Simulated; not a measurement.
Geometry relaxation, with input and output: Zn (part 1 of 2)

Zn (P6₃/mmc, 2 atoms in the cell), computed with DFT, PBE, PAW with the program's default frozen-core files, scalar-relativistic, no spin polarisation.

The structure was built on a prototype by a generator; it need not be a known phase. It belongs to a series of runs on one base structure; here: bulk cell relaxed. Figures and captions count atoms from 1; the log counts them from 0 in places.

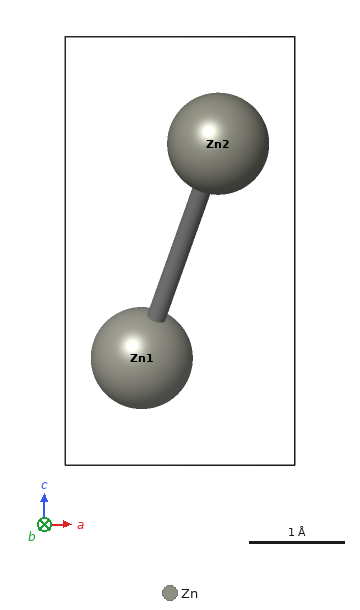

The structure as given in the input (ball-and-stick view of the cell of the calculation, along the b axis; atoms are numbered from 1 in the order of the input).

**Input**
```yaml
crystal:
  lattice:
    - [2.7850770257, 0.0, 0.0]
    - [-1.3925385129, 2.4119474558, 0.0]
    - [0.0, 0.0, 4.5118247817]
  atoms:
    - { symbol: Zn, position: [0.3333333333, 0.6666666667, 0.25] }
    - { symbol: Zn, position: [0.6666666667, 0.3333333333, 0.75] }
kpoints:
  mp_grid: { grid: [18, 18, 10] }
scf:
  occupations: { method: fermi_dirac, width: 0.08 }
hamiltonian:
  xc: pbe
  pseudopotentials: { kind: paw }
output:
  forces: true
  stress: true
relax:
  f_tol: 0.005
  max_steps: 40
  cell: {}
```

Launch command:
```bash
dft run input.yaml --threads 2 --pin off --max-ram 4096MiB --backend cpu --events-out ev --progress --plain --runs-dir out
```

**The program's output**
```
Engine: dft, x86_64-unknown-linux-gnu
Pseudopotentials: kind: paw
Pseudopotential: Zn, paw, valence charge 12, recommended cutoff 420 eV (normal), Zn.paw
Functional definition: PBE
  parameter kappa = 0.804
  parameter beta = 0.06672455060314922
  exchange = pbe_x(kappa = kappa, mu = beta*pi^2/3)
  correlation = pbe_c(beta = beta)
Crystal: 2 atoms, lattice volume = 30.308 Å³
Basis set: ecut = 420 eV, 591 PW (Γ), exchange–correlation on 40×40×64 points (8 copies of the dense FFT grid, shifted against one another)
Bands: 16, of which v1, the nominal top of the filled ones, is band 12 counted from 1 (11 counted from 0)
Symmetry: 24 space group operations
Space group: P63/mmc (ITA 194), of the structure as read, at distance tolerance 3.1e-5 Å
k-points: 222 of 3240
Non-local potential: Zn, projectors of the file, l = 0: 2, l = 1: 2, l = 2: 3, l = 3: 1
PAW form: soft (Blöchl's): semilocal exchange-correlation on the pseudo side does not see the compensation charge
PAW one-centre angular grid: Zn, 590 points (default); XC on 64 Gauss nodes
Initial density: superposition of atomic densities (neutral atoms: chi_scale 0, normalization atom), corrected by the library's trained network
Initial wavefunctions: pseudopotential atomic-orbital guess
Functional: x = pbe(κ = 0.804, μ = 0.2195149727645171), c = pbe(β = 0.06672455060314922)
SCF iter   1: F=—  HF=-6638.034661 eV  |F-HF|=—  |Δ(HF+E_count)|=         —  Δρ=1.23e-3  dr2=2.54e-4  ethr=1.77e-3  ⟨swp⟩=5.3  Hψ=17324  notcnv=0
preconditioner: auto → none  [metal: Δε(μ)=0.016 eV  Ē_g=12.914 eV  σ=0.080 eV  W_gap=0.05  n_scr=8 (ndim 8)  ℏωp=33.0 eV  f_vac=0.000  D(μ)=0.58/eV (n_scr^D=2)  sad-step TF]
SCF iter   2: F=—  HF=-6638.034951 eV  |F-HF|=—  |Δ(HF+E_count)|=   2.91e-4  Δρ=5.85e-4  dr2=2.53e-5  ethr=1.06e-6  ⟨swp⟩=2.0  Hψ=8025  notcnv=0
SCF iter   3: F=—  HF=-6638.034970 eV  |F-HF|=—  |Δ(HF+E_count)|=   1.83e-5  Δρ=3.08e-4  dr2=8.73e-6  ethr=1.06e-7  ⟨swp⟩=2.0  Hψ=6231  notcnv=0
SCF iter   4: F=—  HF=-6638.034995 eV  |F-HF|=—  |Δ(HF+E_count)|=   2.59e-5  Δρ=4.05e-5  dr2=1.66e-7  ethr=3.64e-8  ⟨swp⟩=2.0  Hψ=6234  notcnv=0
iter 5 did not close the SCF: its close was put off for the readings that it lacked (scf_convergence_deferred on its scf_iter line)
SCF iter   5: F=-6638.034996 eV  HF=-6638.034996 eV  |F-HF|=4.88e-8  |Δ(HF+E_count)|=   5.26e-7  Δρ=1.66e-5  dr2=4.29e-8  ethr=6.92e-10  ⟨swp⟩=2.0  Hψ=6243  notcnv=0
SCF iter   6: F=-6638.034996 eV  HF=-6638.034996 eV  |F-HF|=4.28e-9  |Δ(HF+E_count)|=   1.28e-8  Δρ=4.42e-6  dr2=3.08e-9  ethr=1.79e-10  ⟨swp⟩=2.6  Hψ=13925  notcnv=0
SCF 1 converged in 6 iterations: F = -6638.034996 eV  dr2 = 3.08e-9
  greatest PAW one-centre occupation: 0.980 electrons in one spin orbital (limit 2), on the Zn atom at site 1 (counted from 0), in its partial waves of l = 2
relax step   1: F+E_penalty+E_count = -6638.03499595 eV  Δ(F+E_penalty+E_count) = +0.000e0 eV  max|allowed force component| = 1.295e-16 eV/Å  Δτ_max = 0.0000 Å  P = -1.067 GPa  Ω = 30.308 Å³  (6 SCF iters, dr2 threshold 1.00e-7 eV, accepted)
Crystal: 2 atoms, lattice volume = 29.966 Å³
Basis set: ecut = 420 eV, 579 PW (Γ), exchange–correlation on 40×40×64 points (8 copies of the dense FFT grid, shifted against one another)
Initial density: handed on by an earlier stage of this run
Initial wavefunctions: those handed on with the density
iter 1 solved again at ethr=1.49e-6 eV; its pass at ethr=3.10e-3 eV (dr2=3.56e-4 eV) is discarded
SCF iter   1: F=—  HF=-6638.037305 eV  |F-HF|=—  |Δ(HF+E_count)|=         —  Δρ=1.24e-3  dr2=3.21e-4  ethr=1.49e-6  ⟨swp⟩=2.0  Hψ=21877  notcnv=0
preconditioner: auto → none  [metal: Δε(μ)=0.053 eV  Ē_g=12.973 eV  σ=0.080 eV  W_gap=0.16  n_scr=8 (ndim 8)  ℏωp=33.2 eV  f_vac=0.000  D(μ)=0.57/eV (n_scr^D=2)]
SCF iter   2: F=—  HF=-6638.037236 eV  |F-HF|=—  |Δ(HF+E_count)|=   6.88e-5  Δρ=5.41e-4  dr2=3.69e-5  ethr=1.34e-6  ⟨swp⟩=2.0  Hψ=6017  notcnv=0
SCF iter   3: F=—  HF=-6638.037207 eV  |F-HF|=—  |Δ(HF+E_count)|=   2.97e-5  Δρ=1.65e-4  dr2=7.36e-6  ethr=1.54e-7  ⟨swp⟩=2.0  Hψ=6183  notcnv=0
SCF iter   4: F=-6638.037204 eV  HF=-6638.037204 eV  |F-HF|=2.94e-8  |Δ(HF+E_count)|=   2.41e-6  Δρ=2.57e-5  dr2=1.15e-7  ethr=8.33e-10  ⟨swp⟩=3.7  Hψ=15997  notcnv=0
SCF 2 converged in 4 iterations: F = -6638.037204 eV  dr2 = 1.15e-7
relax step   2: F+E_penalty+E_count = -6638.03720422 eV  Δ(F+E_penalty+E_count) = -2.208e-3 eV  max|allowed force component| = 7.401e-17 eV/Å  Δτ_max = 0.0000 Å  P = -0.309 GPa  Ω = 29.966 Å³  energy of the carried Pulay correction = +2.471e-4 eV  (4 SCF iters, dr2 threshold 2.00e-7 eV, accepted)
Crystal: 2 atoms, lattice volume = 29.704 Å³
Basis set: ecut = 420 eV, 573 PW (Γ), exchange–correlation on 40×40×64 points (8 copies of the dense FFT grid, shifted against one another)
iter 1 solved again at ethr=1.11e-6 eV; its pass at ethr=3.10e-3 eV (dr2=2.67e-4 eV) is discarded
SCF iter   1: F=—  HF=-6638.038803 eV  |F-HF|=—  |Δ(HF+E_count)|=         —  Δρ=1.11e-3  dr2=2.67e-4  ethr=1.11e-6  ⟨swp⟩=2.1  Hψ=24113  notcnv=0
preconditioner: auto → none  [metal: Δε(μ)=0.055 eV  Ē_g=13.053 eV  σ=0.080 eV  W_gap=0.17  n_scr=2 (ndim 8)  ℏωp=33.4 eV  f_vac=0.000  D(μ)=0.57/eV (n_scr^D=2)]
SCF iter   2: F=—  HF=-6638.038755 eV  |F-HF|=—  |Δ(HF+E_count)|=   4.74e-5  Δρ=4.92e-4  dr2=3.63e-5  ethr=1.11e-6  ⟨swp⟩=2.0  Hψ=5846  notcnv=0
SCF iter   3: F=—  HF=-6638.038737 eV  |F-HF|=—  |Δ(HF+E_count)|=   1.87e-5  Δρ=2.22e-4  dr2=1.17e-5  ethr=1.51e-7  ⟨swp⟩=2.0  Hψ=6157  notcnv=0
SCF iter   4: F=—  HF=-6638.038735 eV  |F-HF|=—  |Δ(HF+E_count)|=   1.55e-6  Δρ=5.43e-5  dr2=6.57e-7  ethr=4.86e-8  ⟨swp⟩=2.0  Hψ=5391  notcnv=0
SCF iter   5: F=-6638.038735 eV  HF=-6638.038735 eV  |F-HF|=1.64e-11  |Δ(HF+E_count)|=   4.48e-8  Δρ=7.15e-6  dr2=1.06e-8  ethr=8.33e-10  ⟨swp⟩=4.1  Hψ=12514  notcnv=0
SCF 3 converged in 5 iterations: F = -6638.038735 eV  dr2 = 1.06e-8
relax step   3: F+E_penalty+E_count = -6638.03873519 eV  Δ(F+E_penalty+E_count) = -1.531e-3 eV  max|allowed force component| = 1.203e-16 eV/Å  Δτ_max = 0.0000 Å  P = +0.321 GPa  Ω = 29.704 Å³  energy of the carried Pulay correction = +4.524e-4 eV  (5 SCF iters, dr2 threshold 2.00e-7 eV, accepted)
Crystal: 2 atoms, lattice volume = 29.227 Å³
Basis set: ecut = 420 eV, 549 PW (Γ), exchange–correlation on 40×40×64 points (8 copies of the dense FFT grid, shifted against one another)
iter 1 solved again at ethr=6.56e-6 eV; its pass at ethr=3.10e-3 eV (dr2=1.57e-3 eV) is discarded
SCF iter   1: F=—  HF=-6638.041992 eV  |F-HF|=—  |Δ(HF+E_count)|=         —  Δρ=2.75e-3  dr2=1.63e-3  ethr=6.56e-6  ⟨swp⟩=2.0  Hψ=27047  notcnv=0
preconditioner: auto → none  [metal: Δε(μ)=0.010 eV  Ē_g=13.212 eV  σ=0.080 eV  W_gap=0.03  n_scr=2 (ndim 8)  ℏωp=33.6 eV  f_vac=0.000  D(μ)=0.59/eV (n_scr^D=2)]
SCF iter   2: F=—  HF=-6638.041751 eV  |F-HF|=—  |Δ(HF+E_count)|=   2.41e-4  Δρ=1.13e-3  dr2=2.49e-4  ethr=6.56e-6  ⟨swp⟩=2.0  Hψ=5805  notcnv=0
SCF iter   3: F=—  HF=-6638.041669 eV  |F-HF|=—  |Δ(HF+E_count)|=   8.15e-5  Δρ=7.12e-4  dr2=1.00e-4  ethr=1.04e-6  ⟨swp⟩=2.0  Hψ=6169  notcnv=0
SCF iter   4: F=—  HF=-6638.041648 eV  |F-HF|=—  |Δ(HF+E_count)|=   2.15e-5  Δρ=7.43e-5  dr2=6.64e-7  ethr=4.18e-7  ⟨swp⟩=2.7  Hψ=6315  notcnv=0
SCF iter   5: F=-6638.041648 eV  HF=-6638.041648 eV  |F-HF|=2.13e-10  |Δ(HF+E_count)|=   3.48e-7  Δρ=3.12e-6  dr2=1.51e-9  ethr=8.33e-10  ⟨swp⟩=4.9  Hψ=14509  notcnv=0
SCF 4 converged in 5 iterations: F = -6638.041648 eV  dr2 = 1.51e-9
relax step   4: F+E_penalty+E_count = -6638.04164812 eV  Δ(F+E_penalty+E_count) = -2.913e-3 eV  max|allowed force component| = 1.573e-16 eV/Å  Δτ_max = 0.0000 Å  P = +1.726 GPa  Ω = 29.227 Å³  energy of the carried Pulay correction = +8.619e-4 eV  (5 SCF iters, dr2 threshold 2.00e-7 eV, accepted)
Crystal: 2 atoms, lattice volume = 29.937 Å³
Basis set: ecut = 420 eV, 575 PW (Γ), exchange–correlation on 40×40×64 points (8 copies of the dense FFT grid, shifted against one another)
iter 1 solved again at ethr=1.14e-5 eV; its pass at ethr=3.10e-3 eV (dr2=2.73e-3 eV) is discarded
SCF iter   1: F=—  HF=-6638.055879 eV  |F-HF|=—  |Δ(HF+E_count)|=         —  Δρ=3.05e-3  dr2=2.91e-3  ethr=1.14e-5  ⟨swp⟩=2.3  Hψ=29911  notcnv=0
preconditioner: auto → none  [metal: Δε(μ)=0.027 eV  Ē_g=13.178 eV  σ=0.080 eV  W_gap=0.08  n_scr=4 (ndim 8)  ℏωp=33.2 eV  f_vac=0.000  D(μ)=0.49/eV (n_scr^D=2)]
SCF iter   2: F=—  HF=-6638.055384 eV  |F-HF|=—  |Δ(HF+E_count)|=   4.95e-4  Δρ=1.55e-3  dr2=4.97e-4  ethr=1.14e-5  ⟨swp⟩=2.6  Hψ=6410  notcnv=0
SCF iter   3: F=—  HF=-6638.055321 eV  |F-HF|=—  |Δ(HF+E_count)|=   6.33e-5  Δρ=8.11e-4  dr2=1.50e-4  ethr=2.07e-6  ⟨swp⟩=2.0  Hψ=6004  notcnv=0
SCF iter   4: F=—  HF=-6638.055272 eV  |F-HF|=—  |Δ(HF+E_count)|=   4.93e-5  Δρ=1.32e-4  dr2=2.10e-6  ethr=6.23e-7  ⟨swp⟩=2.0  Hψ=6001  notcnv=0
SCF iter   5: F=-6638.055272 eV  HF=-6638.055272 eV  |F-HF|=6.28e-10  |Δ(HF+E_count)|=   5.15e-7  Δρ=7.98e-6  dr2=8.92e-9  ethr=8.33e-10  ⟨swp⟩=5.6  Hψ=15398  notcnv=0
SCF 5 converged in 5 iterations: F = -6638.055272 eV  dr2 = 8.92e-9
  greatest PAW one-centre occupation: 0.981 electrons in one spin orbital (limit 2), on the Zn atom at site 1 (counted from 0), in its partial waves of l = 2
relax step   5: F+E_penalty+E_count = -6638.05527235 eV  Δ(F+E_penalty+E_count) = -1.362e-2 eV  max|allowed force component| = 8.327e-17 eV/Å  Δτ_max = 0.0000 Å  P = +0.441 GPa  Ω = 29.937 Å³  energy of the carried Pulay correction = +4.660e-4 eV  (5 SCF iters, dr2 threshold 2.00e-7 eV, accepted)
Crystal: 2 atoms, lattice volume = 29.374 Å³
Basis set: ecut = 420 eV, 599 PW (Γ), exchange–correlation on 40×40×64 points (8 copies of the dense FFT grid, shifted against one another)
iter 1 solved again at ethr=2.91e-5 eV; its pass at ethr=3.10e-3 eV (dr2=6.98e-3 eV) is discarded
SCF iter   1: F=—  HF=-6638.055274 eV  |F-HF|=—  |Δ(HF+E_count)|=         —  Δρ=5.83e-3  dr2=7.36e-3  ethr=2.91e-5  ⟨swp⟩=2.1  Hψ=31075  notcnv=0
preconditioner: auto → none  [metal: Δε(μ)=0.023 eV  Ē_g=13.367 eV  σ=0.080 eV  W_gap=0.07  n_scr=4 (ndim 8)  ℏωp=33.6 eV  f_vac=0.000  D(μ)=0.27/eV (n_scr^D=2)]
SCF iter   2: F=—  HF=-6638.053816 eV  |F-HF|=—  |Δ(HF+E_count)|=   1.46e-3  Δρ=1.93e-3  dr2=1.04e-3  ethr=2.91e-5  ⟨swp⟩=2.0  Hψ=6084  notcnv=0
SCF iter   3: F=—  HF=-6638.053515 eV  |F-HF|=—  |Δ(HF+E_count)|=   3.01e-4  Δρ=1.69e-3  dr2=4.77e-4  ethr=4.34e-6  ⟨swp⟩=3.0  Hψ=8048  notcnv=0
SCF iter   4: F=—  HF=-6638.053360 eV  |F-HF|=—  |Δ(HF+E_count)|=   1.55e-4  Δρ=1.35e-4  dr2=1.97e-6  ethr=1.99e-6  ⟨swp⟩=2.0  Hψ=5813  notcnv=0
SCF iter   5: F=—  HF=-6638.053338 eV  |F-HF|=—  |Δ(HF+E_count)|=   2.15e-5  Δρ=1.81e-5  dr2=5.80e-8  ethr=8.33e-10  ⟨swp⟩=6.6  Hψ=17875  notcnv=0
SCF iter   6: F=-6638.053338 eV  HF=-6638.053338 eV  |F-HF|=6.46e-11  |Δ(HF+E_count)|=   6.63e-9  Δρ=1.35e-6  dr2=2.01e-10  ethr=2.42e-10  ⟨swp⟩=3.0  Hψ=16054  notcnv=0
SCF 6 converged in 6 iterations: F = -6638.053338 eV  dr2 = 2.01e-10
relax step   6: F+E_penalty+E_count = -6638.05333832 eV  Δ(F+E_penalty+E_count) = +1.934e-3 eV  max|allowed force component| = 6.476e-17 eV/Å  Δτ_max = 0.0000 Å  P = +3.673 GPa  Ω = 29.374 Å³  energy of the carried Pulay correction = +1.013e-3 eV  (6 SCF iters, dr2 threshold 2.00e-7 eV, rejected (line search))
Crystal: 2 atoms, lattice volume = 30.198 Å³
Basis set: ecut = 420 eV, 587 PW (Γ), exchange–correlation on 40×40×64 points (8 copies of the dense FFT grid, shifted against one another)
iter 1 solved again at ethr=2.06e-5 eV; its pass at ethr=3.10e-3 eV (dr2=4.95e-3 eV) is discarded
SCF iter   1: F=—  HF=-6638.065809 eV  |F-HF|=—  |Δ(HF+E_count)|=         —  Δρ=5.32e-3  dr2=5.73e-3  ethr=2.06e-5  ⟨swp⟩=2.0  Hψ=27909  notcnv=0
preconditioner: auto → none  [metal: Δε(μ)=0.034 eV  Ē_g=13.182 eV  σ=0.080 eV  W_gap=0.10  n_scr=4 (ndim 8)  ℏωp=33.1 eV  f_vac=0.000  D(μ)=0.33/eV (n_scr^D=2)]
SCF iter   2: F=—  HF=-6638.064673 eV  |F-HF|=—  |Δ(HF+E_count)|=   1.14e-3  Δρ=1.82e-3  dr2=7.19e-4  ethr=2.06e-5  ⟨swp⟩=2.2  Hψ=6257  notcnv=0
SCF iter   3: F=—  HF=-6638.064246 eV  |F-HF|=—  |Δ(HF+E_count)|=   4.28e-4  Δρ=1.16e-3  dr2=2.78e-4  ethr=2.99e-6  ⟨swp⟩=2.5  Hψ=7244  notcnv=0
SCF iter   4: F=—  HF=-6638.064186 eV  |F-HF|=—  |Δ(HF+E_count)|=   6.01e-5  Δρ=5.22e-4  dr2=5.58e-5  ethr=1.16e-6  ⟨swp⟩=1.0  Hψ=3558  notcnv=0
SCF iter   5: F=—  HF=-6638.064165 eV  |F-HF|=—  |Δ(HF+E_count)|=   2.08e-5  Δρ=6.95e-5  dr2=1.08e-6  ethr=2.33e-7  ⟨swp⟩=2.9  Hψ=6506  notcnv=0
SCF iter   6: F=—  HF=-6638.064165 eV  |F-HF|=—  |Δ(HF+E_count)|=   1.81e-7  Δρ=1.84e-5  dr2=5.85e-8  ethr=4.50e-9  ⟨swp⟩=2.5  Hψ=6395  notcnv=0
SCF iter   7: F=—  HF=-6638.064165 eV  |F-HF|=—  |Δ(HF+E_count)|=  5.63e-10  Δρ=6.73e-6  dr2=7.20e-9  ethr=2.44e-10  ⟨swp⟩=2.3  Hψ=6233  notcnv=0
SCF iter   8: F=—  HF=-6638.064165 eV  |F-HF|=—  |Δ(HF+E_count)|=  4.73e-10  Δρ=7.14e-7  dr2=8.33e-11  ethr=3.00e-11  ⟨swp⟩=2.1  Hψ=6181  notcnv=0
SCF iter   9: F=-6638.064165 eV  HF=-6638.064165 eV  |F-HF|=1.82e-12  |Δ(HF+E_count)|=  1.46e-11  Δρ=6.17e-8  dr2=6.75e-13  ethr=1.00e-12  ⟨swp⟩=6.8  Hψ=19412  notcnv=0
SCF 7 converged in 9 iterations: F = -6638.064165 eV  dr2 = 6.75e-13
relax step   7: F+E_penalty+E_count = -6638.06416512 eV  Δ(F+E_penalty+E_count) = -8.893e-3 eV  max|allowed force component| = 9.252e-18 eV/Å  Δτ_max = 0.0000 Å  P = +0.172 GPa  Ω = 30.198 Å³  energy of the carried Pulay correction = +3.424e-4 eV  (9 SCF iters, accepted)
Crystal: 2 atoms, lattice volume = 30.377 Å³
Basis set: ecut = 420 eV, 623 PW (Γ), exchange–correlation on 40×40×64 points (8 copies of the dense FFT grid, shifted against one another)
iter 1 solved again at ethr=3.26e-6 eV; its pass at ethr=3.10e-3 eV (dr2=7.82e-4 eV) is discarded
SCF iter   1: F=—  HF=-6638.068586 eV  |F-HF|=—  |Δ(HF+E_count)|=         —  Δρ=1.38e-3  dr2=6.51e-4  ethr=3.26e-6  ⟨swp⟩=3.0  Hψ=30072  notcnv=0
preconditioner: auto → none  [metal: Δε(μ)=0.036 eV  Ē_g=13.140 eV  σ=0.080 eV  W_gap=0.11  n_scr=4 (ndim 8)  ℏωp=33.0 eV  f_vac=0.000  D(μ)=0.28/eV (n_scr^D=2)]
SCF iter   2: F=—  HF=-6638.068454 eV  |F-HF|=—  |Δ(HF+E_count)|=   1.32e-4  Δρ=5.94e-4  dr2=1.14e-4  ethr=2.71e-6  ⟨swp⟩=1.0  Hψ=3572  notcnv=0
SCF iter   3: F=—  HF=-6638.068418 eV  |F-HF|=—  |Δ(HF+E_count)|=   3.58e-5  Δρ=3.05e-4  dr2=1.44e-5  ethr=4.75e-7  ⟨swp⟩=2.1  Hψ=6091  notcnv=0
SCF iter   4: F=—  HF=-6638.068410 eV  |F-HF|=—  |Δ(HF+E_count)|=   8.17e-6  Δρ=5.04e-5  dr2=3.08e-7  ethr=6.01e-8  ⟨swp⟩=2.3  Hψ=6811  notcnv=0
SCF iter   5: F=-6638.068410 eV  HF=-6638.068410 eV  |F-HF|=4.22e-8  |Δ(HF+E_count)|=   5.32e-8  Δρ=1.37e-5  dr2=3.16e-8  ethr=8.33e-10  ⟨swp⟩=5.0  Hψ=15001  notcnv=0
SCF 8 converged in 5 iterations: F = -6638.068410 eV  dr2 = 3.16e-8
relax step   8: F+E_penalty+E_count = -6638.06840976 eV  Δ(F+E_penalty+E_count) = -4.245e-3 eV  max|allowed force component| = 1.388e-16 eV/Å  Δτ_max = 0.0000 Å  P = +0.301 GPa  Ω = 30.377 Å³  energy of the carried Pulay correction = +2.799e-4 eV  (5 SCF iters, dr2 threshold 2.00e-7 eV, accepted)
Crystal: 2 atoms, lattice volume = 30.463 Å³
iter 1 solved again at ethr=1.90e-7 eV; its pass at ethr=3.10e-3 eV (dr2=4.55e-5 eV) is discarded
SCF iter   1: F=—  HF=-6638.068487 eV  |F-HF|=—  |Δ(HF+E_count)|=         —  Δρ=3.39e-4  dr2=2.24e-5  ethr=1.90e-7  ⟨swp⟩=2.9  Hψ=25936  notcnv=0
preconditioner: auto → none  [metal: Δε(μ)=0.030 eV  Ē_g=13.122 eV  σ=0.080 eV  W_gap=0.09  n_scr=4 (ndim 8)  ℏωp=33.0 eV  f_vac=0.000  D(μ)=0.29/eV (n_scr^D=2)]
SCF iter   2: F=—  HF=-6638.068458 eV  |F-HF|=—  |Δ(HF+E_count)|=   2.92e-5  Δρ=1.27e-4  dr2=2.30e-6  ethr=9.34e-8  ⟨swp⟩=2.6  Hψ=7361  notcnv=0
SCF iter   3: F=—  HF=-6638.068456 eV  |F-HF|=—  |Δ(HF+E_count)|=   2.31e-6  Δρ=4.65e-5  dr2=5.29e-7  ethr=9.59e-9  ⟨swp⟩=3.0  Hψ=8321  notcnv=0
SCF iter   4: F=-6638.068455 eV  HF=-6638.068455 eV  |F-HF|=2.65e-9  |Δ(HF+E_count)|=   2.10e-7  Δρ=5.51e-6  dr2=7.63e-9  ethr=8.33e-10  ⟨swp⟩=5.0  Hψ=14855  notcnv=0
SCF 9 converged in 4 iterations: F = -6638.068455 eV  dr2 = 7.63e-9
relax step   9: F+E_penalty+E_count = -6638.06845531 eV  Δ(F+E_penalty+E_count) = -4.555e-5 eV  max|allowed force component| = 1.480e-16 eV/Å  Δτ_max = 0.0000 Å  P = +0.065 GPa  Ω = 30.463 Å³  energy of the carried Pulay correction = +2.198e-4 eV  (4 SCF iters, dr2 threshold 2.00e-7 eV, accepted)
Crystal: 2 atoms, lattice volume = 30.486 Å³
iter 1 solved again at ethr=1.25e-8 eV; its pass at ethr=3.10e-3 eV (dr2=3.01e-6 eV) is discarded
SCF iter   1: F=—  HF=-6638.068470 eV  |F-HF|=—  |Δ(HF+E_count)|=         —  Δρ=8.05e-5  dr2=1.35e-6  ethr=1.25e-8  ⟨swp⟩=2.9  Hψ=25428  notcnv=0
preconditioner: auto → none  [metal: Δε(μ)=0.032 eV  Ē_g=13.114 eV  σ=0.080 eV  W_gap=0.10  n_scr=4 (ndim 8)  ℏωp=32.9 eV  f_vac=0.000  D(μ)=0.29/eV (n_scr^D=2)]
SCF iter   2: F=—  HF=-6638.068445 eV  |F-HF|=—  |Δ(HF+E_count)|=   2.48e-5  Δρ=3.12e-5  dr2=1.22e-7  ethr=5.60e-9  ⟨swp⟩=2.5  Hψ=7121  notcnv=0
SCF iter   3: F=—  HF=-6638.068445 eV  |F-HF|=—  |Δ(HF+E_count)|=   1.30e-7  Δρ=1.14e-5  dr2=3.36e-8  ethr=5.38e-11  ⟨swp⟩=6.0  Hψ=17404  notcnv=0
SCF iter   4: F=-6638.068445 eV  HF=-6638.068445 eV  |F-HF|=5.09e-11  |Δ(HF+E_count)|=   1.30e-8  Δρ=1.78e-6  dr2=6.32e-10  ethr=5.38e-11  ⟨swp⟩=5.0  Hψ=14647  notcnv=0
SCF 10 converged in 4 iterations: F = -6638.068445 eV  dr2 = 6.32e-10
```

The run behind this (2 atoms in its input) took 26 s of wall time on 2 threads of Intel Xeon Platinum 8488C (Sapphire Rapids), with a peak memory of 0.45 GiB. The host was shared, so the time is rough. The program was a development build.
